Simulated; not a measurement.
## CF (chair-type functionalised monolayer): G0W0 under other settings

Aim: change settings of a G0W0 run on CF (chair-type functionalised monolayer) and see what moves.

Method: G0W0 on PBE, plane waves, PAW; PAW set soft_1.

In doubt: GW ran without a cut-off Coulomb interaction for the vacuum (step 4), so the values of those runs are not to be relied on.

**1. Set-up**

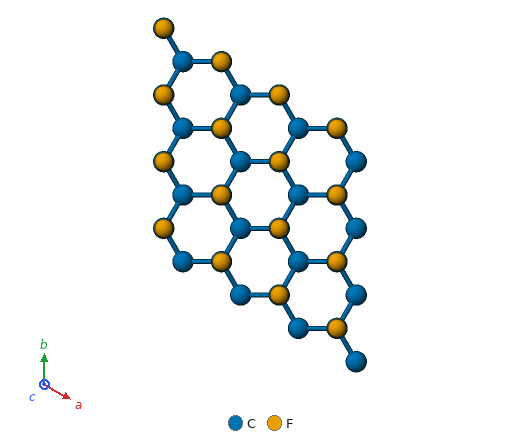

Start, viewed from above; carbon blue, fluorine orange. 4×4×1 cells are drawn.

The cell holds 4 atoms: 2 C and 2 F. Its edges and angles: a = 2.606 Å, b = 2.606 Å, c = 29.700 Å, α = 90.0°, β = 90.0°, γ = 120.0°. Vacuum lies along c.

The structure was relaxed with PBE. The runs that relaxed it are not among those shown. The Coulomb interaction is cut off across the vacuum.

**2. The base run: 6×6×1 mesh, 212 empty bands, screening to 66 eV, PAW set soft_1 files**

Now the one-shot GW correction: screening in the RPA, then the self-energy of the levels asked for. This step takes PAW set soft_1 files.

input.yaml reads:

```yaml
crystal:
  lattice:
    - [2.6060243883, 0.0, 0.0]
    - [-1.3030121942, 2.2568833232, 0.0]
    - [0.0, 0.0, 29.7]
  atoms:
    - { symbol: C, position: [0.3333333333, 0.6666666667, 0.5082879052] }
    - { symbol: C, position: [0.6666666667, 0.3333333333, 0.4917120948] }
    - { symbol: F, position: [0.3333333333, 0.6666666667, 0.554508007] }
    - { symbol: F, position: [0.6666666667, 0.3333333333, 0.445491993] }
  periodic: [true, true, false]
kpoints:
  mp_grid: { grid: [6, 6, 1] }
hamiltonian:
  xc: pbe
  pseudopotentials: { kind: paw, paw: { folder: soft_1 } }
scf:
  occupations: { method: fixed }
gw:
  n_empty_bands: 212
  ecut_chi: 66.0
  qp_bands: [v2, c2]
  qp_kpoints: band_edges
  screening: { model: contour_deformation }
```

The run is started by

```sh
$ dft run input.yaml --threads 3 --pin off --max-ram 92160MiB --backend cuda --events-out ev --progress --plain --runs-dir out --devices 1 --max-vram 13GiB
```

Numbers of over 12 decimals in the logs are rounded to 6 here.

Log:

```text
GPUs: using 1 of 1 available (devices: 1).
Engine: dft, x86_64-unknown-linux-gnu
Pseudopotentials: kind: paw
Pseudopotential: C, paw, valence charge 4, recommended cutoff 420 eV (normal), soft_1/C.paw
Pseudopotential: F, paw, valence charge 7, recommended cutoff 420 eV (normal), soft_1/F.paw
Functional definition: PBE
  parameter kappa = 0.804
  parameter beta = 0.066725
  exchange = pbe_x(kappa = kappa, mu = beta*pi^2/3)
  correlation = pbe_c(beta = beta)
device memory: the entry about to start is reckoned to put 1.3 GiB on a device that reports 44.8 GiB free (of which the cap on the GPU budget leaves the run 13.0 GiB)
GPU FFT provider: cuFFT
GPU libraries: cuBLAS 13.8.2, cuFFT 12.4.0, cuSOLVER 12.3.4
Crystal: 4 atoms, lattice volume = 174.680 Å³
Basis set: ecut = 420 eV, 3513 PW (Γ)
Bands: 15, of which v1, the nominal top of the filled ones, is band 11 counted from 1 (10 counted from 0)
Symmetry: 12 space group operations
Space group: P-3m1 (ITA 164), of the structure as read, at distance tolerance 5.6e-5 Å
k-points: 7 of 36
Non-local potential: C, projectors of the file, l = 0: 2, l = 1: 2, l = 2: 1
Non-local potential: F, projectors of the file, l = 0: 2, l = 1: 2, l = 2: 1
PAW form: soft (Blöchl's): semilocal exchange-correlation on the pseudo side does not see the compensation charge
PAW one-centre angular grid: C, 110 points (default); XC on 64 Gauss nodes
PAW one-centre angular grid: F, 110 points (default); XC on 64 Gauss nodes
Initial density: superposition of atomic densities (neutral atoms: chi_scale 0, normalization atom)
Initial wavefunctions: pseudopotential atomic-orbital guess
GPU buffer pool allocated for 64800 grid points (all kernels)
GPU transforms: local potential and band sums: pruned to the plane-wave sphere, on 18×18×200
Functional: x = pbe(κ = 0.804, μ = 0.219515), c = pbe(β = 0.066725)
SCF iter   1: F=—  HF=-2117.065330 eV  |F-HF|=—  |Δ(HF+E_count)|=         —  Δρ=5.68e-2  dr2=2.57e0  ethr=3.10e-3  ⟨swp⟩=6.4  Hψ=650  notcnv=0  defer=13
preconditioner: auto → Resta (q_TF=auto, 1.932 Å⁻¹)  ε∞=1.5  [insulator: Δε(μ)=3.714 eV  Ē_g=18.722 eV  n_scr=18 (ndim 8)  ℏωp=13.2 eV  f_vac=0.794  ε∞_Penn≈1.5  vacuum switching on, ρ_ref=2.5e-2 e/Å³]
SCF iter   2: F=—  HF=-2116.414804 eV  |F-HF|=—  |Δ(HF+E_count)|=   6.51e-1  Δρ=2.67e-2  dr2=4.77e-1  ethr=3.10e-3  ⟨swp⟩=2.9  Hψ=290  notcnv=0  defer=12
SCF iter   3: F=—  HF=-2116.332845 eV  |F-HF|=—  |Δ(HF+E_count)|=   8.20e-2  Δρ=1.11e-2  dr2=1.22e-1  ethr=2.17e-3  ⟨swp⟩=3.3  Hψ=253  notcnv=0  defer=12
SCF iter   4: F=—  HF=-2116.313294 eV  |F-HF|=—  |Δ(HF+E_count)|=   1.96e-2  Δρ=1.48e-3  dr2=1.38e-3  ethr=5.57e-4  ⟨swp⟩=3.9  Hψ=276  notcnv=0  defer=13
[...]
Σ components = -2116.313868   (vs F -2116.313868, Δ=0.00e0)
--- Band table (eV; the first three rows and the last of 7) ---
  k-point 0: bands = [... 7 lower, -10.8198, -10.8198, -7.7134, -7.7134, -4.5094, -0.3501, -0.3501, -0.3020]
  k-point 1: bands = [... 7 lower, -11.2561, -10.9215, -9.1433, -8.2394, -3.4543, -0.2099 (-0.2099°), 0.4932, 0.7228]
  k-point 2: bands = [... 7 lower, -11.9810, -11.1567, -11.0242, -8.8945, -2.5427, 0.4000, 2.0916, 3.0510]
  k-point 6: bands = [... 7 lower, -12.7243, -11.3606, -11.3606, -10.6861, 1.2069, 1.2069, 3.2453, 4.6731]
  ° read free of the cell's end (the report's vacuum.weakly_bound_levels)
--- G₀W₀: contour deformation, 6 samples at zero and on the imaginary axis and 2 off it, 36 q-points, 212 empty bands' worth ---
  eigenvalues of the whole cell's RPA ε∞ on this k-mesh (on a slab, of 1 + 4πα/V) = 1.1135, 1.4271, 1.4271; static W/v taken at q = 0 is 0.783869
  gw.qp_kpoints: band_edges: 5 of 7 stored k-points solved, in 1 pass; an edge of the gap read off the rows below is read off those points alone
    valence top: of the k-points left out ik 4 came nearest to being solved in a further pass, in band 11 (counted from 1, as in the quasiparticle table): it holds the edge there only if its correction is more favourable than any solved in that band by at least 1.508 eV; those differ by 0.965 eV
    conduction bottom: of the k-points left out ik 4 came nearest to being solved in a further pass, in band 12 (counted from 1, as in the quasiparticle table): it holds the edge there only if its correction is more favourable than any solved in that band by at least 2.363 eV; those differ by 0.800 eV
  `?` marks the rows in doubt; gw_qp.tsv's column doubts and the gw_qp event give each row's grounds
    ik  band        ε_KS         Σx   Σc(E_QP)       V_xc       Z   E_QP_lin       E_QP  E_QP is
     0    10     -7.7134   -25.6209     3.1735   -21.1049  0.8294    -9.0718    -9.0559  root
     0    11     -7.7134   -25.6209     3.1735   -21.1049  0.8294    -9.0718    -9.0559  root
     0    12     -4.5094   -10.9706    -3.4978   -16.6123  0.8502    -2.3213    -2.3654  root
     0    13     -0.3501   -10.2751    -4.1383   -16.8807  0.8344     2.1938     2.1172  root
     1    10     -9.1433   -27.8611     4.1047   -21.9541  0.8183   -10.9830   -10.9456  root
     1    11     -8.2394   -26.9136     3.6299   -21.7347  0.8249    -9.8118    -9.7882  root
     1    12     -3.4543   -11.3144    -3.6355   -17.2261  0.8453    -1.1215    -1.1781  root
     1    13     -0.2099    -8.8541    -3.7867   -14.8133  0.8477     2.0123     1.9626  root
[...]
3    10    -11.2782   -32.5360     5.9605   -24.0766  0.7949   -13.8860   -13.7771  root ?
     3    11     -9.1323   -29.0499     4.4378   -22.7055  0.8168   -11.0814   -11.0388  root
     3    12     -2.2815    -8.8097    -4.0613   -14.9230  0.8441    -0.1856    -0.2294  root
     3    13      1.0080   -12.7359    -4.7750   -20.2786  0.8218     3.9078     3.7758  root ?
     6    10    -11.3606   -30.6591     5.4189   -22.8716  0.8007   -13.8222   -13.7292  root
     6    11    -10.6861   -29.6536     5.1185   -22.2275  0.8054   -13.0756   -12.9937  root
     6    12      1.2069   -11.8973    -5.0560   -19.8053  0.8160     4.2175     4.0590  root ?
     6    13      1.2069   -11.8973    -5.0560   -19.8053  0.8160     4.2175     4.0590  root ?
[key lines of the parts left out:]
SCF converged after 7 iterations
Free energy (F): -2116.313868 eV
Fermi energy:    -7.713409 eV
```

Run time: 10 s. Hardware: 1 × NVIDIA H100 80GB HBM3 (shared by 6 runs) with 3 threads of AMD EPYC 7R13 (Zen 3), shared host; peak memory 1.1 GiB; 12 s of CPU time.

This step gave:

```
bands summed                                 : 223
plane waves in the screening matrix          : 213
q-points in the mesh                         : 36
G0W0 gap on the mesh                         : 6.690 eV
k of the valence top                         : 0, 0, 0
k of the conduction bottom                   : 0, 0, 0
starting gap on the mesh                     : 3.204 eV
Z at the valence top                         : 0.8294
Z at the conduction bottom                   : 0.8502
least direct G0W0 gap on the computed points : 6.690 eV
```

The gap on the mesh goes from 3.20 eV to 6.69 eV, a correction of +3.49 eV. Between the two edge states, bare exchange in place of the xc potential would open the gap by 10.16 eV, and correlation takes back 6.67 eV.

**3. Variant: taller cell**

The cell differs from the one that the last finished run ended in (c 29.700 → 41.700 Å).

input.yaml, the sections that differ from step 2:

```yaml
crystal:
  lattice:
    - [2.6060243883, 0.0, 0.0]
    - [-1.3030121942, 2.2568833232, 0.0]
    - [0.0, 0.0, 41.7]
  atoms:
    - { symbol: C, position: [0.3333333333, 0.6666666667, 0.5059028965] }
    - { symbol: C, position: [0.6666666667, 0.3333333333, 0.4940971035] }
    - { symbol: F, position: [0.3333333333, 0.6666666667, 0.5388222496] }
    - { symbol: F, position: [0.6666666667, 0.3333333333, 0.4611777504] }
  periodic: [true, true, false]
gw:
  n_empty_bands: 298
  ecut_chi: 66.0
  qp_bands: [v2, c2]
  qp_kpoints: band_edges
  screening: { model: contour_deformation }
# kpoints, hamiltonian, scf: as in step 2
```

Log:

```text
GPUs: using 1 of 1 available (devices: 1).
[...]
GPU FFT provider: cuFFT
GPU libraries: cuBLAS 13.8.2, cuFFT 12.4.0, cuSOLVER 12.3.4
Crystal: 4 atoms, lattice volume = 245.258 Å³
Basis set: ecut = 420 eV, 4921 PW (Γ)
Bands: 15, of which v1, the nominal top of the filled ones, is band 11 counted from 1 (10 counted from 0)
Symmetry: 12 space group operations
[...]
k-points: 7 of 36
[...]
GPU buffer pool allocated for 93312 grid points (all kernels)
[...]
SCF iter   1: F=—  HF=-2117.066507 eV  |F-HF|=—  |Δ(HF+E_count)|=         —  Δρ=4.79e-2  dr2=2.57e0  ethr=3.10e-3  ⟨swp⟩=6.7  Hψ=656  notcnv=0  defer=12
[...]
SCF iter   7: F=-2116.314041 eV  HF=-2116.314041 eV  |F-HF|=9.20e-9  |Δ(HF+E_count)|=   2.87e-6  Δρ=6.41e-6  dr2=5.15e-8  ethr=4.55e-10  ⟨swp⟩=12.9  Hψ=776  notcnv=0
SCF 1 converged in 7 iterations: F = -2116.314041 eV  dr2 = 5.15e-8
[...]
NSCF: frozen V_eff on 7 k-points
[...]
G₀W₀ screening: q 1/7
[... further progress lines ...]
SCF converged after 7 iterations
Free energy (F): -2116.314041 eV
[...]
Internal energy: -2116.314041 eV  (E = F + TS)
E sigma→0 (E₀):  -2116.314041 eV
Fermi energy:    -7.713108 eV
[...]
--- Band table (eV; the first three rows and the last of 7) ---
  k-point 0: bands = [... 7 lower, -10.8197, -10.8197, -7.7131, -7.7131, -4.5093, -0.3497, -0.3497, -0.3012]
  k-point 1: bands = [... 7 lower, -11.2560, -10.9214, -9.1431, -8.2392, -3.4541, -0.2096 (-0.2096°), 0.4946, 0.7056]
  k-point 2: bands = [... 7 lower, -11.9809, -11.1566, -11.0241, -8.8943, -2.5425, 0.4002, 2.0917, 3.0489]
  k-point 6: bands = [... 7 lower, -12.7242, -11.3605, -11.3605, -10.6859, 1.2072, 1.2072, 3.2455, 4.6734]
  ° read free of the cell's end (the report's vacuum.weakly_bound_levels)
[...]
0    10     -7.7131   -25.6204     3.1709   -21.1045  0.8294    -9.0740    -9.0580  root
     0    11     -7.7131   -25.6204     3.1709   -21.1045  0.8294    -9.0740    -9.0580  root
     0    12     -4.5093   -10.9702    -3.5005   -16.6118  0.8502    -2.3242    -2.3682  root
     0    13     -0.3497   -10.2750    -4.1403   -16.8806  0.8344     2.1920     2.1156  root
     1    10     -9.1431   -27.8607     4.1022   -21.9540  0.8184   -10.9852   -10.9477  root
     1    11     -8.2392   -26.9132     3.6273   -21.7347  0.8249    -9.8140    -9.7903  root
     1    12     -3.4541   -11.3140    -3.6384   -17.2256  0.8453    -1.1245    -1.1809  root
     1    13     -0.2096    -8.8582    -3.7905   -14.8199  0.8476     2.0112     1.9616  root
[...]
3    10    -11.2780   -32.5360     5.9580   -24.0765  0.7949   -13.8888   -13.7795  root ?
     3    11     -9.1321   -29.0496     4.4351   -22.7055  0.8169   -11.0840   -11.0412  root
     3    12     -2.2813    -8.8096    -4.0641   -14.9230  0.8441    -0.1883    -0.2320  root
     3    13      1.0082   -12.7356    -4.7783   -20.2784  0.8218     3.9040     3.7726  root ?
     6    10    -11.3605   -30.6590     5.4165   -22.8715  0.8007   -13.8247   -13.7314  root
     6    11    -10.6859   -29.6534     5.1162   -22.2272  0.8054   -13.0778   -12.9958  root
     6    12      1.2072   -11.8971    -5.0595   -19.8050  0.8160     4.2132     4.0556  root ?
     6    13      1.2072   -11.8971    -5.0595   -19.8050  0.8160     4.2132     4.0556  root ?
```

Wall time 35 s (1 × NVIDIA H100 80GB HBM3 (shared by 6 runs) with 3 threads); peak memory 1.3 GiB.

The G0W0 gap on the mesh is 6.690 eV.

Against the base:

```csv
setting,base,variant
empty bands,212,298
cell height (Å),29.7,41.7
```

```csv
quantity,variant,base
starting gap on the mesh,3.204,3.204
G0W0 gap on the mesh,6.690,6.690
least direct G0W0 gap on the computed points,6.690,6.690
Z at the valence top,0.829,0.829
Z at the conduction bottom,0.850,0.850
```

**4. Variant: repeated sheets, Coulomb interaction not cut**

The cell differs from the one that the last finished run ended in (c 41.700 → 11.200 Å).

input.yaml, the sections that differ from step 3:

```yaml
crystal:
  lattice:
    - [2.6060243883, 0.0, 0.0]
    - [-1.3030121942, 2.2568833232, 0.0]
    - [0.0, 0.0, 11.2]
  atoms:
    - { symbol: C, position: [0.3333333333, 0.6666666667, 0.5219777485] }
    - { symbol: C, position: [0.6666666667, 0.3333333333, 0.4780222515] }
    - { symbol: F, position: [0.3333333333, 0.6666666667, 0.6445435542] }
    - { symbol: F, position: [0.6666666667, 0.3333333333, 0.3554564458] }
  periodic: [true, true, true]
gw:
  n_empty_bands: 80
  ecut_chi: 66.0
  qp_bands: [v2, c2]
  qp_kpoints: band_edges
  screening: { model: contour_deformation }
# kpoints, hamiltonian, scf: as in step 3
```

Log:

```text
GPUs: using 1 of 1 available (devices: 1).
[...]
GPU FFT provider: cuFFT
GPU libraries: cuBLAS 13.8.2, cuFFT 12.4.0, cuSOLVER 12.3.4
Crystal: 4 atoms, lattice volume = 65.873 Å³
Basis set: ecut = 420 eV, 1327 PW (Γ)
Bands: 15, of which v1, the nominal top of the filled ones, is band 11 counted from 1 (10 counted from 0)
Symmetry: 12 space group operations
[...]
k-points: 7 of 36
[...]
GPU buffer pool allocated for 24300 grid points (all kernels)
[...]
SCF iter   1: F=—  HF=-2117.064528 eV  |F-HF|=—  |Δ(HF+E_count)|=         —  Δρ=9.25e-2  dr2=2.58e0  ethr=3.10e-3  ⟨swp⟩=4.7  Hψ=504  notcnv=0  defer=11
[...]
SCF iter   7: F=-2116.313869 eV  HF=-2116.313869 eV  |F-HF|=1.14e-8  |Δ(HF+E_count)|=   1.55e-6  Δρ=1.30e-5  dr2=6.87e-8  ethr=4.55e-10  ⟨swp⟩=6.1  Hψ=523  notcnv=0
SCF 1 converged in 7 iterations: F = -2116.313869 eV  dr2 = 6.87e-8
[...]
G₀W₀ screening: q 1/7
[... further progress lines ...]
[...]
SCF converged after 7 iterations
Free energy (F): -2116.313869 eV
[...]
Internal energy: -2116.313869 eV  (E = F + TS)
E sigma→0 (E₀):  -2116.313869 eV
Fermi energy:    -1.255033 eV
[...]
--- Band table (eV; the first three rows and the last of 7) ---
  k-point 0: bands = [... 7 lower, -4.3617, -4.3617, -1.2550, -1.2550, 1.9508, 5.9454, 6.1084, 6.1084]
  k-point 1: bands = [... 7 lower, -4.7979, -4.4633, -2.6850, -1.7810, 3.0061, 6.2530, 6.7659, 7.7047]
  k-point 2: bands = [... 7 lower, -5.5229, -4.6986, -4.5660, -2.4362, 3.9158, 6.8621, 8.4611, 9.8117]
  k-point 6: bands = [... 7 lower, -6.2660, -4.9023, -4.9023, -4.2277, 7.6651, 7.6651, 9.7038, 11.1316]
[...]
bands read: the sum over 91 bands ends inside a degenerate multiplet in 1 slot, whose members it reads at an even weight; the widest, k=6: bands 91 to 92 (counted from 1) at 1/2 each
[...]
0    10     -1.2550   -25.6396     3.3457   -21.1047  0.8255    -2.4566    -2.4443  root
     0    11     -1.2550   -25.6396     3.3457   -21.1047  0.8255    -2.4566    -2.4443  root
     0    12      1.9508   -10.9411    -3.6209   -16.6376  0.8459     4.0675     4.0265  root
     0    13      5.9454    -0.9685    -1.3150    -2.6036  0.9368     6.2660     6.2655  root
     1    10     -2.6850   -27.8861     4.2738   -21.9539  0.8144    -4.3744    -4.3433  root
     1    11     -1.7810   -26.9346     3.8010   -21.7341  0.8210    -3.1993    -3.1804  root
     1    12      3.0061   -11.2883    -3.7566   -17.2543  0.8410     5.2679     5.2154  root
     1    13      6.2530    -8.7175    -3.8492   -14.6380  0.8432     8.3641     8.3243  root
[...]
3    11     -2.6739   -29.0741     4.6051   -22.7050  0.8129    -4.4736    -4.4379  root
     3    12      4.1769    -8.8059    -4.1442   -14.9232  0.8404     6.1897     6.1500  root
     3    13      7.4661   -12.6996    -4.8757   -20.2783  0.8179    10.2891    10.1692  root ?
     6    10     -4.9023   -30.6877     5.5751   -22.8710  0.7965    -7.2225    -7.1438  root
     6    11     -4.2277   -29.6877     5.2834   -22.2268  0.8016    -6.4760    -6.4053  root
     6    12      7.6651   -11.8580    -5.1500   -19.8048  0.8119    10.6048    10.4619  root ?
     6    13      7.6651   -11.8580    -5.1500   -19.8048  0.8119    10.6048    10.4619  root ?
```

It took 11 s on 1 × NVIDIA H100 80GB HBM3 (shared by 6 runs) with 3 threads; peak memory 1 GiB.

Against the base:

```csv
setting,base,variant
empty bands,212,80
cell height (Å),29.7,11.2
Coulomb cut-off,across the vacuum,none
```

```csv
quantity,variant,base
starting gap on the mesh,3.206,3.204
G0W0 gap on the mesh,6.471,6.690
least direct G0W0 gap on the computed points,6.471,6.690
Z at the valence top,0.826,0.829
Z at the conduction bottom,0.846,0.850
```

**5. Results**

```
base                                         : 6.69 eV, 10 s
taller cell                                  : 6.69 eV, 35 s
repeated sheets, Coulomb interaction not cut : 6.47 eV, 11 s
```

In words: Taller cell: the gap moves by −0.001 eV and the time by a factor of 3.5. The variant differs from the base in empty bands and cell height together, so the change can't be laid to one of them. Repeated sheets, Coulomb interaction not cut: the gap moves by −0.22 eV; such settings are too crude to quote. The variant differs from the base in empty bands, cell height and Coulomb cut-off together, so the change can't be laid to one of them. All runs here use a coarse mesh and modest cutoffs; they test settings and are not final values. The mesh in the plane is coarse for a sheet; gap and any exciton binding can still move on denser ones.

[Paths, hosts, dates, memory and timing lines, banners, echoed tables and standing remarks are left out of the program output.]

[Logs are printed without paths, hosts, clocks, repeated set-up lines and the standing remarks that a program may print on its own settings, such as how far it seeks lower states.]

[Runs of the session that timed out or met a known fault of the program may be left out.]

[Cells called generated may have been cut or substituted from an entry of the Crystallography Open Database or the Materials Project.]

[Hosts, paths, dates, database ids (printed as entryN), source tags and the programs' standing remarks are cut or masked in the printed files.]
